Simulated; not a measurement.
# Where in k electrons pass: Σ5(210) grain boundary in fcc Rh

Electrons pass Σ5(210) grain boundary in fcc Rh along the stacking direction (r²SCAN). Each point is one wave vector in the plane, which is kept on the way through; one spin is counted, at the Fermi level. The mesh has 18 × 18 points.

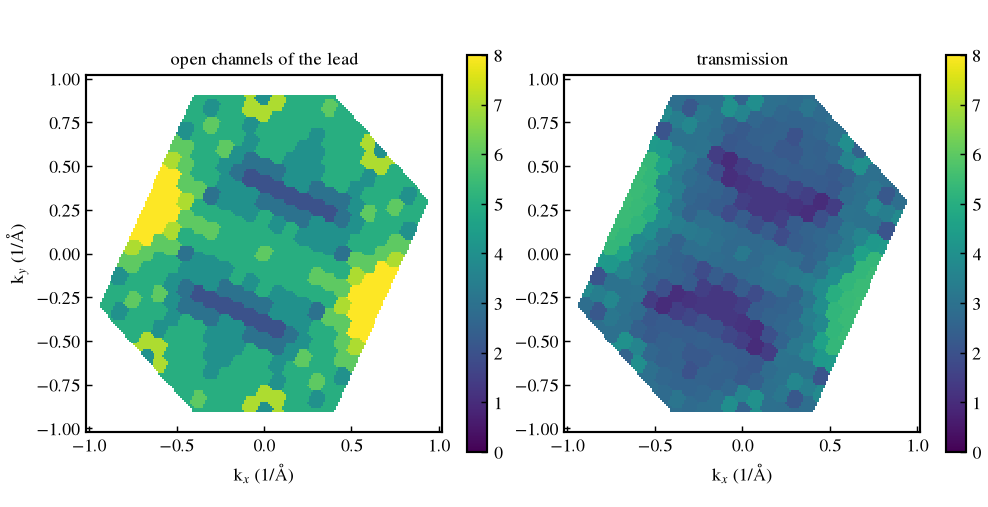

Averaged over the zone the lead offers 4.90 channels a cell and 2.9 pass, 58 %.

Values given without a source come from calculations.

Run time: 13 min on 4 threads of Intel Xeon Platinum 8488C (Sapphire Rapids), shared host (SCF and transmission, r2SCAN, Rh, 48 atoms, k-mesh 7×7×1, cutoff 500 eV).
